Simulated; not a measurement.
# CAM-B3LYP/6-31G(d) (spherical functions) run of C3H6S3 (1,3,5-trithiane)

Aim: the energy change on altering one bond length of C3H6S3 (1,3,5-trithiane) at CAM-B3LYP/6-31G* (spherical functions), from 2 runs. 

The calculation is run with an electronic-structure code.

44 further runs of the same task are left out: 44 set aside as unsound or not needed. Runs told in other sessions of the task aren't counted.

### Step 1. Starting point

C3H6S3: 12 atoms, total charge 0, spin state singlet. As SMILES, `C1SCSCS1`. The coordinates come from a PBE0-D4/def2-TZVP relaxation. This is one conformer, not always the lowest.

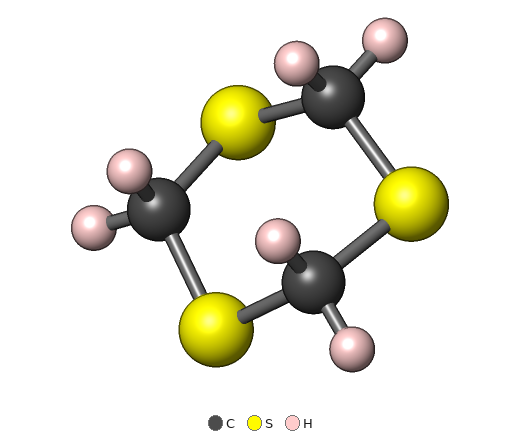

Viewed from a chosen angle; carbon dark grey, sulfur yellow, hydrogen pink.

### Step 2. The energy at CAM-B3LYP/6-31G(d) (spherical functions)

The input, in.yaml:

```yaml
crystal:
  periodic: [false, false, false]
  atoms:
    - symbol: C
      position_ang: [-1.362140, -0.696780, 0.380560]
    - symbol: S
      position_ang: [-0.934790, -0.946510, -1.349450]
    - symbol: C
      position_ang: [0.801340, -0.480180, -1.270060]
    - symbol: S
      position_ang: [1.146280, 1.238160, -0.862370]
    - symbol: C
      position_ang: [0.496640, 1.254550, 0.815590]
    - symbol: S
      position_ang: [-1.275890, 0.995650, 0.985620]
    - symbol: H
      position_ang: [-2.401310, -1.008780, 0.488250]
    - symbol: H
      position_ang: [-0.746540, -1.345630, 1.010120]
    - symbol: H
      position_ang: [1.328610, -1.137870, -0.573110]
    - symbol: H
      position_ang: [1.210010, -0.647210, -2.267000]
    - symbol: H
      position_ang: [0.701390, 2.248450, 1.214380]
    - symbol: H
      position_ang: [1.036410, 0.526140, 1.427480]
basis:
  gaussian: {orbitals: 6-31G_st_-spherical.json}
hamiltonian: {xc: {name: CAM-B3LYP}}
accuracy: high
output: {orbitals: {seedname: orbitals}}
```

The basis set 6-31G* is read from a file made from the Basis Set Exchange's data (not shown).

Command:

```sh
dft run in.yaml --threads 1 --pin off --max-ram 3480MiB --events-out events.jsonl --progress --plain --runs-dir runs
```

Log:

```text
Warning: RAYON_NUM_THREADS=1 ignored (pool sized by the plan → 1); use --threads N
Functional definition: CAM-B3LYP
  name "CAM-B3LYP"
  parameter alpha = 0.19
  parameter beta = 0.46
  parameter omega = 0.33/bohr
  parameter ac = 0.81
  exchange = (1 - alpha - beta)*b88_x + beta*b88_x_sr(omega) + alpha*exact_x + beta*exact_x_lr(omega)
  correlation = (1 - ac)*vwn5_c + ac*lyp_c
2641 factors; integrals over basis functions are off by at most 3.4e-9 eV
525 factors; integrals over basis functions are off by at most 1.8e-9 eV
mean field evaluation 1: about -35709.7191 eV, gradient 2.6e1 eV
mean field evaluation 2: about -35710.4186 eV, gradient 2.1e1 eV
mean field evaluation 4: about -35711.4267 eV, gradient 5.0e-1 eV
mean field evaluation 8: about -35711.7202 eV, gradient 5.9e-2 eV
mean field evaluation 16: about -35711.7202 eV, gradient 9.9e-6 eV
mean field -35711.72020283 eV, -1312.3815111808 hartree, gradient 5.1e-8 eV, S^2 0.000000; 0 other end points of the search recorded, 0 dependent functions left out
reference -35711.72022158 eV, -1312.3815118697 hartree; 36, 36 occupied and 72, 72 virtual orbitals, 2641 factors
Total energy: -35711.72022158 eV, -1312.3815118697 hartree
```

It took 17 s on 1 thread of Arm Neoverse V2, shared host; peak memory 0.58 GiB.

### Step 3. The distorted shape

The input, job.yaml:

```yaml
crystal:
  periodic: [false, false, false]
  atoms:
    - {symbol: C, position_ang: [-1.392859, -0.845896, 0.320729]}
    - {symbol: S, position_ang: [-0.965509, -1.095626, -1.409281]}
    - {symbol: C, position_ang: [0.770621, -0.629296, -1.329891]}
    - {symbol: S, position_ang: [1.115561, 1.089044, -0.922201]}
    - {symbol: C, position_ang: [0.465921, 1.105434, 0.755759]}
    - {symbol: S, position_ang: [-1.306609, 0.846534, 0.925789]}
    - {symbol: H, position_ang: [-2.432029, -1.157896, 0.428419]}
    - {symbol: H, position_ang: [-0.777259, -1.494746, 0.950289]}
    - {symbol: H, position_ang: [1.297891, -1.286986, -0.632941]}
    - {symbol: H, position_ang: [1.179291, -0.796326, -2.326831]}
    - {symbol: H, position_ang: [0.701390, 2.248450, 1.214380]}
    - {symbol: H, position_ang: [1.005691, 0.377024, 1.367649]}
basis:
  gaussian: {orbitals: 6-31G_st_-spherical.json}
output: {orbitals: {seedname: orbitals}}
accuracy: high
hamiltonian: {xc: {name: CAM-B3LYP}}
```

The basis set 6-31G* is read from a file made from the Basis Set Exchange's data (not shown).

Command:

```sh
dft run job.yaml --threads 1 --pin off --max-ram 3480MiB --events-out events.jsonl --progress --plain --runs-dir runs
```

Log:

```text
Warning: RAYON_NUM_THREADS=1 ignored (pool sized by the plan → 1); use --threads N
[... 8 set-up lines as earlier in the session ...]
2643 factors; integrals over basis functions are off by at most 3.4e-9 eV
528 factors; integrals over basis functions are off by at most 2.1e-9 eV
mean field evaluation 1: about -35709.4535 eV, gradient 2.5e1 eV
mean field evaluation 2: about -35710.1152 eV, gradient 2.0e1 eV
mean field evaluation 4: about -35711.0968 eV, gradient 5.2e-1 eV
mean field evaluation 8: about -35711.3837 eV, gradient 1.2e-1 eV
mean field evaluation 16: about -35711.3837 eV, gradient 1.4e-5 eV
mean field -35711.38373455 eV, -1312.3691461995 hartree, gradient 4.7e-8 eV, S^2 0.000000; 0 other end points of the search recorded, 0 dependent functions left out
reference -35711.38375342 eV, -1312.3691468929 hartree; 36, 36 occupied and 72, 72 virtual orbitals, 2643 factors
Total energy: -35711.38375342 eV, -1312.3691468929 hartree
```

Wall time 17 s (1 thread of Arm Neoverse V2, shared host); peak memory 0.58 GiB.

### Step 4. Results

At CAM-B3LYP/6-31G* (spherical functions):

| quantity | value |
| --- | --- |
| first shape: total energy | -1312.38151 Eh |
| first shape: HOMO energy | -7.76 eV |
| first shape: LUMO energy | 1.64 eV |
| first shape: HOMO–LUMO gap | 9.40 eV |
| distorted shape: total energy | -1312.36915 Eh |
| distorted shape: HOMO energy | -7.76 eV |
| distorted shape: LUMO energy | 1.64 eV |
| distorted shape: HOMO–LUMO gap | 9.39 eV |
| energy change with the C5–H11 bond stretched from 1.090 to 1.254 Å | 0.336 eV |

**Reading.** With the C5–H11 bond stretched from 1.090 to 1.254 Å the energy rises by 0.34 eV (7.8 kcal/mol). The first shape isn't relaxed at this level, so the change isn't measured from a minimum.
